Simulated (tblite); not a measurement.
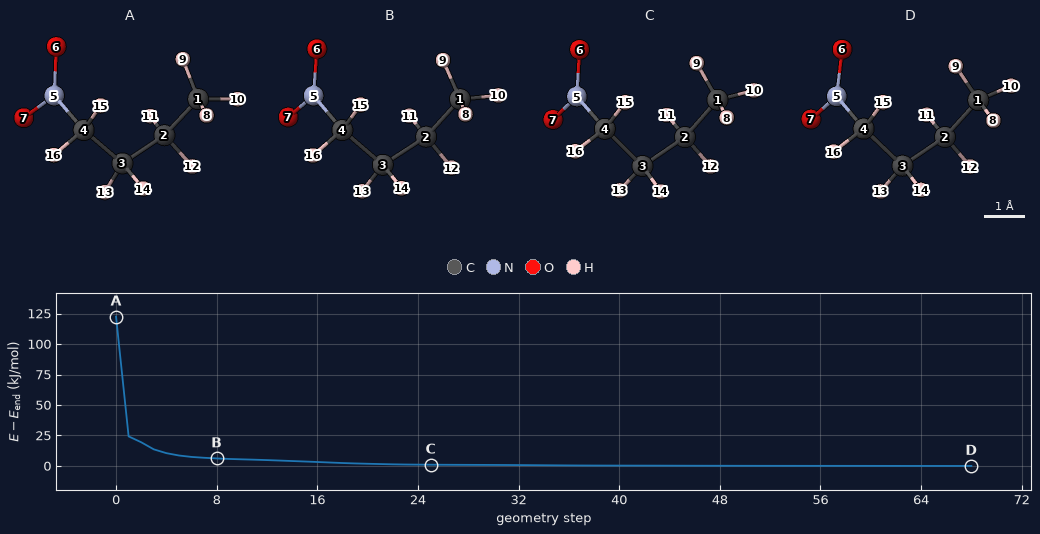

Frames of a relaxation of C₄H₉NO₂, marked on the history of the run. Style: ball-and-stick. Shown face on.

Method: tblite, GFN2-xTB geometry optimisation, gas phase. 

Q: Describe the path.

A: Over 68 geometry steps the energy falls by 122.5 kJ/mol. H9 moves most after the best rigid fit: 0.41 Å. By element the largest moves are H 0.41 Å, O 0.25 Å, N 0.12 Å, C 0.07 Å. Among the contacts that change: N5–O7 1.390 → 1.207 Å, C1–H10 1.142 → 1.087 Å, N5–O6 1.261 → 1.207 Å, C2–C3 1.490 → 1.530 Å. Bond angles that change, for instance: C4–C3–H13 114.5° → 108.4°, C2–C1–H10 104.2° → 109.9°, H8–C1–H9 114.1° → 108.9°. Cost: 0.29 s on 1 thread of Intel(R) Xeon(R) Platinum 8488C, on a shared host. From step 0 to 8: O7 moves most (0.16 Å), energy −116.3 kJ/mol. From step 8 to 25: H9 moves most (0.22 Å), energy −5.14 kJ/mol. From step 25 to 68: H8 moves most (0.21 Å), energy −1.02 kJ/mol.
